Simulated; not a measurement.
# Single-point calculation of AlGaN$_{2}$

- system: AlGaN$_{2}$ (8 atoms in the cell)
- method: DFT, r2SCAN, plane waves, PAW

The structure was built on a prototype by a generator; it need not be a known phase. The run did not end well. The geometry comes from this level: r2SCAN.

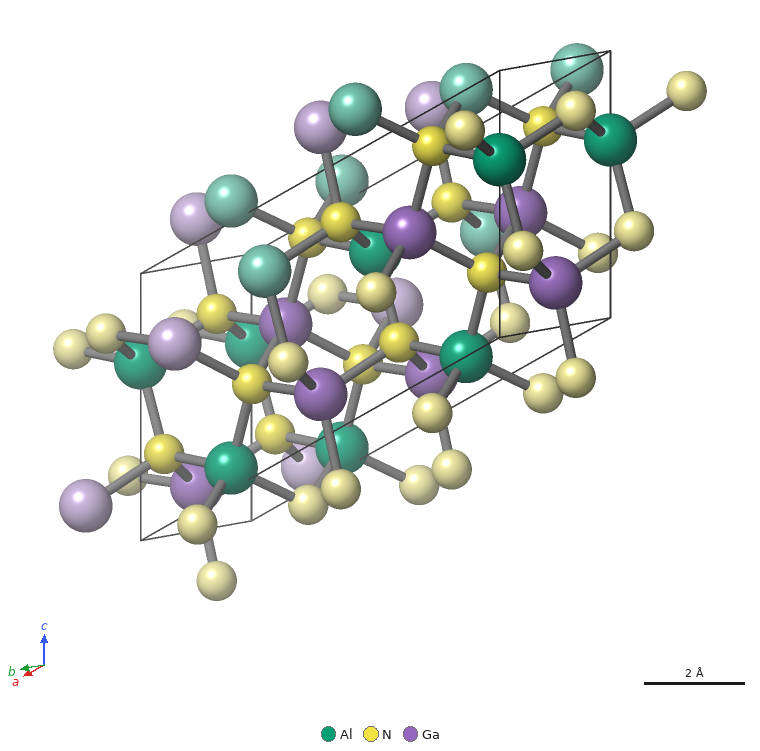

Fig. 1: The input geometry (ball-and-stick view of the cell 2 times as large as that of the calculation, set on its symmetry axes, seen at an oblique angle; neighbours outside the cell are drawn fainter). An atom can appear more than once, as a periodic image.

Input:
```yaml
crystal:
  lattice:
    - [5.7718776081, -1.5723950084, -0.0185741042]
    - [5.7718776081, 1.5723950084, -0.0185741042]
    - [-2.5493546464, 0.0, 4.8071352594]
  atoms:
    - { symbol: Al, position: [1.0000874944, 1.0000874944, 0.3341504905] }
    - { symbol: Al, position: [0.2523084774, 0.2523084774, 0.9197786499] }
    - { symbol: "N", position: [0.8126639212, 0.8126639212, 0.1402665588] }
    - { symbol: "N", position: [0.0655559665, 0.0655559665, 0.7250682799] }
    - { symbol: Ga, position: [0.5016387214, 0.5016387214, 0.8336763844] }
    - { symbol: Ga, position: [0.7493946454, 0.7493946454, 0.4158947592] }
    - { symbol: "N", position: [0.3107058119, 0.3107058119, 0.6497922072] }
    - { symbol: "N", position: [0.5576449617, 0.5576449617, 0.2313726702] }
kpoints:
  mp_grid: { grid: [8, 8, 4] }
hamiltonian:
  xc: r2scan
scf:
  occupations: { method: fixed }
dielectric: {}
```

Run on 4 threads of Arm Neoverse V1, 24 GiB of memory available, shared host.

Launched with:
```bash
dft run input.yaml --threads 4 --pin off --max-ram 6451MiB --backend cpu --events-out ev --progress --plain --runs-dir out
```

The program's output:
```
Engine: dft, aarch64-unknown-linux-gnu
Pseudopotentials: kind: paw
Pseudopotential: Al, paw, valence charge 3, recommended cutoff 500 eV (meta_gga), Al.paw
Pseudopotential: N, paw, valence charge 5, recommended cutoff 500 eV (meta_gga), N.paw
Pseudopotential: Ga, paw, valence charge 13, recommended cutoff 500 eV (meta_gga), Ga.paw
Functional definition: r2SCAN
  parameter k0 = 0.174
  parameter k1 = 0.065
  parameter a1 = 4.9479
  exchange = r2scan_x(k0 = k0, k1 = k1, a1 = a1)
  correlation = r2scan_c
Crystal: 8 atoms, lattice volume = 87.107 Å³
Basis set: ecut = 500 eV, 2223 PW (Γ), exchange–correlation on 180×180×160 points (64 copies of the dense FFT grid, shifted against one another)
Bands: 34, of which v1, the nominal top of the filled ones, is band 26 counted from 1 (25 counted from 0)
Symmetry: 2 space group operations
k-points: 132 of 256 (irreducible under 1 space group operation, time reversal used)
Non-local potential: Al, projectors of the file, l = 0: 2, l = 1: 2, l = 2: 1
Non-local potential: N, projectors of the file, l = 0: 2, l = 1: 2, l = 2: 1
Non-local potential: Ga, projectors of the file, l = 0: 2, l = 1: 2, l = 2: 3, l = 3: 1
PAW form: soft (Blöchl's): semilocal exchange-correlation on the pseudo side does not see the compensation charge
PAW frozen core: Al, regenerated for the run's functional (the file was generated under x = pbe(κ = 0.804, μ = 0.2195149727645171), c = pbe(β = 0.06672455060314922))
PAW frozen core: N, regenerated for the run's functional (the file was generated under x = pbe(κ = 0.804, μ = 0.2195149727645171), c = pbe(β = 0.06672455060314922))
PAW frozen core: Ga, regenerated for the run's functional (the file was generated under x = pbe(κ = 0.804, μ = 0.2195149727645171), c = pbe(β = 0.06672455060314922))
PAW one-centre angular grid: Al, 302 points (default); XC on 160 Gauss nodes
PAW one-centre angular grid: N, 302 points (default); XC on 160 Gauss nodes
PAW one-centre angular grid: Ga, 590 points (default); XC on 160 Gauss nodes
Initial density: superposition of atomic densities (neutral atoms: chi_scale 0, normalization atom), corrected by the library's trained network
Initial wavefunctions: pseudopotential atomic-orbital guess
Functional: x = r2scan, c = r2scan; τ floored in thin density (d = 2e-4 eV/Å³)
SCF iter   1: F=—  HF=-10209.504084 eV  |F-HF|=—  |Δ(HF+E_count)|=         —  Δρ=9.88e-3  dr2=4.85e-2  dr2_τ=5.01e-1  ethr=1.77e-3  ⟨swp⟩=4.6  Hψ=16345  notcnv=0  defer=735
preconditioner: auto → Resta (q_TF=auto, 2.504 Å⁻¹)  ε∞=3.9  [insulator: Δε(μ)=3.417 eV  Ē_g=16.765 eV  n_scr=22 (ndim 8)  ℏωp=28.7 eV  f_vac=0.000  ε∞_Penn≈3.9]
SCF iter   2: F=—  HF=-10209.707754 eV  |F-HF|=—  |Δ(HF+E_count)|=   2.04e-1  Δρ=5.37e-3  dr2=1.87e-2  dr2_τ=3.94e-4  ethr=9.32e-5  ⟨swp⟩=3.0  Hψ=9542  notcnv=0  defer=792
SCF iter   3: F=—  HF=-10209.705498 eV  |F-HF|=—  |Δ(HF+E_count)|=   2.26e-3  Δρ=3.13e-3  dr2=4.28e-3  dr2_τ=2.38e-4  ethr=3.59e-5  ⟨swp⟩=2.7  Hψ=7152  notcnv=0  defer=792
SCF iter   4: F=—  HF=-10209.705127 eV  |F-HF|=—  |Δ(HF+E_count)|=   3.70e-4  Δρ=3.25e-4  dr2=8.95e-5  dr2_τ=3.99e-5  ethr=8.24e-6  ⟨swp⟩=3.0  Hψ=7796  notcnv=0  defer=792
SCF iter   5: F=—  HF=-10209.705141 eV  |F-HF|=—  |Δ(HF+E_count)|=   1.42e-5  Δρ=1.55e-4  dr2=1.17e-5  dr2_τ=1.78e-6  ethr=1.72e-7  ⟨swp⟩=2.0  Hψ=7518  notcnv=0  defer=645
SCF iter   6: F=—  HF=-10209.705147 eV  |F-HF|=—  |Δ(HF+E_count)|=   5.63e-6  Δρ=6.05e-5  dr2=3.40e-6  dr2_τ=4.63e-7  ethr=2.25e-8  ⟨swp⟩=2.0  Hψ=7300  notcnv=0  defer=420
SCF iter   7: F=—  HF=-10209.705157 eV  |F-HF|=—  |Δ(HF+E_count)|=   9.80e-6  Δρ=1.64e-5  dr2=2.72e-7  dr2_τ=2.00e-8  ethr=6.55e-9  ⟨swp⟩=2.0  Hψ=5802  notcnv=0  defer=394
SCF iter   8: F=—  HF=-10209.705157 eV  |F-HF|=—  |Δ(HF+E_count)|=   1.29e-8  Δρ=5.29e-6  dr2=2.55e-8  dr2_τ=1.80e-9  ethr=5.23e-10  ⟨swp⟩=2.0  Hψ=7322  notcnv=0  defer=394
SCF iter   9: F=—  HF=-10209.705157 eV  |F-HF|=—  |Δ(HF+E_count)|=   2.04e-9  Δρ=1.21e-6  dr2=1.39e-9  dr2_τ=3.42e-11  ethr=4.91e-11  ⟨swp⟩=2.0  Hψ=5942  notcnv=0  defer=394
SCF iter  10: F=—  HF=-10209.705157 eV  |F-HF|=—  |Δ(HF+E_count)|=  2.02e-10  Δρ=5.30e-7  dr2=2.29e-10  dr2_τ=3.52e-11  ethr=2.68e-12  ⟨swp⟩=2.1  Hψ=7354  notcnv=0  defer=394
SCF iter  11: F=-10209.705157 eV  HF=-10209.705157 eV  |F-HF|=3.64e-12  |Δ(HF+E_count)|=  4.55e-11  Δρ=9.00e-8  dr2=4.13e-12  dr2_τ=3.81e-13  ethr=1.00e-12  ⟨swp⟩=10.3  Hψ=16807  notcnv=0
SCF 1 converged in 11 iterations: F = -10209.705157 eV  dr2 = 4.13e-12
  greatest PAW one-centre occupation: 0.995 electrons in one spin orbital (limit 2), on the Ga atom at site 4 (counted from 0), in its partial waves of l = 2
NSCF: frozen V_eff on 4 k-points
DFPT response loops at Γ: preconditioner auto → Resta (q_TF=auto, 2.504 Å⁻¹)  ε∞=4.2 (no band partly filled); β = 1.00, the filter's whole step (`scf.mixing.beta` (0.50) is not read by the response loops at its default; to damp them type it under 1.00, their step now; it binds the ground state too); Broyden in place of MSR1
── the response to a field inside a basis, on 8×8×4 k-points: an SCF that follows is theirs, and a resumed run solves both again ──
Bands: 27, of which v1, the nominal top of the filled ones, is band 26 counted from 1 (25 counted from 0)
k-points: 72 of 256 (time reversal used)
Initial density: handed on by an earlier stage of this run
Initial wavefunctions: pseudopotential atomic-orbital guess (no wavefunctions were taken with the density)
Eigensolver: Dense (72 Hₖ)
SCF iter   1: F=—  HF=-10209.617251 eV  |F-HF|=—  |Δ(HF+E_count)|=         —  Δρ=3.17e-4  dr2=2.07e-5  dr2_τ=1.77e-5  ethr=1.00e-1
preconditioner: auto → Resta (q_TF=auto, 2.504 Å⁻¹)  ε∞=5.0  [insulator: Δε(μ)=3.788 eV  Ē_g=14.396 eV  n_scr=22 (ndim 8)  ℏωp=28.7 eV  f_vac=0.000  ε∞_Penn≈5.0]
SCF iter   2: F=—  HF=-10209.617290 eV  |F-HF|=—  |Δ(HF+E_count)|=   3.82e-5  Δρ=1.75e-4  dr2=6.06e-6  dr2_τ=1.95e-6  ethr=3.99e-8
SCF iter   3: F=—  HF=-10209.617300 eV  |F-HF|=—  |Δ(HF+E_count)|=   1.08e-5  Δρ=7.76e-5  dr2=1.41e-6  dr2_τ=3.60e-7  ethr=1.17e-8
SCF iter   4: F=-10209.617302 eV  HF=-10209.617302 eV  |F-HF|=2.00e-8  |Δ(HF+E_count)|=   2.05e-6  Δρ=7.25e-6  dr2=3.16e-8  dr2_τ=2.67e-9  ethr=2.71e-9
SCF 1 converged in 4 iterations: F = -10209.617302 eV  dr2 = 3.16e-8
DFPT response loops at Γ: preconditioner auto → none (the input reference at scf.mixing.eps_inf says where Resta's filter doesn't serve); β = 0.50; Broyden in place of MSR1
Step cancelled. What follows is not a result of the run: it is the report of the run's own solve, on kpoints, which converged after 11 SCF iterations.
Free energy (F): -10209.705157 eV
Harris-Foulkes:  -10209.705157 eV  (|F-HF|=3.64e-12)
Internal energy: -10209.705157 eV  (E = F + TS)
E sigma→0 (E₀):  -10209.705157 eV
Fermi energy:    8.274381 eV
--- Per-component energies (eV) ---
  E_band       = -23.261839
  E_kinetic    = 815.545155
  E_local      = -5032.145619  (includes V_loc(G=0)·N_el)
  E_nonlocal   = 1061.569313
  E_hartree    = 2290.500527
  E_xc         = -441.338312
  E_vxc        = -525.719665  (∫ρ·V_xc dr)
  E_paw        = -5479.711147  (= ΣΔE_a)
  E_vpaw       = -951.997480  (= ΣTr[D̂ρ^β])
  E_aug_tail   = -0.000018  (compensation charges beyond the density's cutoff)
  E_vtau       = 28.485338  (kinetic-family band-sum trace: ∫τ·v_τ [+ j·A + Jᵃ·Aᵃ] dr)
  E_ewald      = -3422.580441
  E_core_change = -1.544614  (= ΣΔE_core)
  E_smearing   = -0.000000  (= −TS)
  E_closure    = 0.000000  (closes the sum)
  Σ components = -10209.705157   (vs F -10209.705157, Δ=0.00e0)
--- Band table (eV; the first three rows and the last of 132) ---
  k-point 0: bands = ["-8.1463", "-6.9843", "-6.6579", "-6.4337", "-5.2540", "-5.2168", "-5.1468", "-5.0717", "-5.0701", "-5.0060", "-4.9759", "-4.5429", "-4.2743", "-3.9549", "1.4527", "2.0627", "2.2659", "6.4479", "6.4677", "6.5126", "6.5617", "7.3307", "7.3590", "8.1160", "8.2005", "8.2744", "11.7493", "13.5346", "13.8662", "14.4314", "17.5303", "17.6215", "19.0650", "19.5437"]
  k-point 1: bands = ["-7.9285", "-7.0278", "-6.7494", "-6.4730", "-5.2222", "-5.2192", "-5.1506", "-5.0943", "-5.0703", "-5.0138", "-4.9585", "-4.7128", "-4.3540", "-4.1327", "1.9792", "2.4821", "3.0761", "5.6750", "6.3380", "6.3968", "6.7714", "6.9226", "7.0619", "7.2428", "7.9877", "8.0640", "12.8655", "13.7086", "14.5453", "15.1736", "17.3515", "17.8325", "18.3056", "18.9125"]
  k-point 2: bands = ["-7.4909", "-7.2925", "-6.8556", "-6.5106", "-5.2277", "-5.1755", "-5.1541", "-5.1152", "-5.0189", "-5.0175", "-4.9730", "-4.9455", "-4.4399", "-4.2223", "2.7731", "3.0354", "4.5674", "4.8652", "5.1559", "5.5463", "6.4749", "6.6368", "7.3409", "7.5263", "7.5776", "7.7195", "13.8588", "14.2135", "15.5254", "16.0388", "16.4936", "16.9871", "17.7662", "18.7255"]
  k-point 131: bands = ["-7.4980", "-7.2610", "-6.8895", "-6.4892", "-5.2523", "-5.2162", "-5.1483", "-5.1024", "-5.0594", "-5.0059", "-4.9758", "-4.9117", "-4.5320", "-4.0822", "2.5886", "3.3880", "4.2086", "4.9139", "5.3635", "5.4653", "6.4038", "6.8236", "7.1188", "7.2788", "7.7752", "7.8589", "13.9280", "14.2253", "15.6543", "15.9419", "16.1111", "17.1546", "17.9828", "18.7987"]
End of that report.
Error: SIGTERM received: cancelled by the caller after 297 completed visits to k-points in the stopped stage of the field's basis
```

What the run reported:

```csv
quantity,value
outcome,stopped at the time limit
space group (tolerance 0.01 Å),Cm (8)
wall time,4.4 min (CPU time 17 min)
peak memory,3.2 GiB
```

The run was cut off by its time limit, so the output is incomplete.
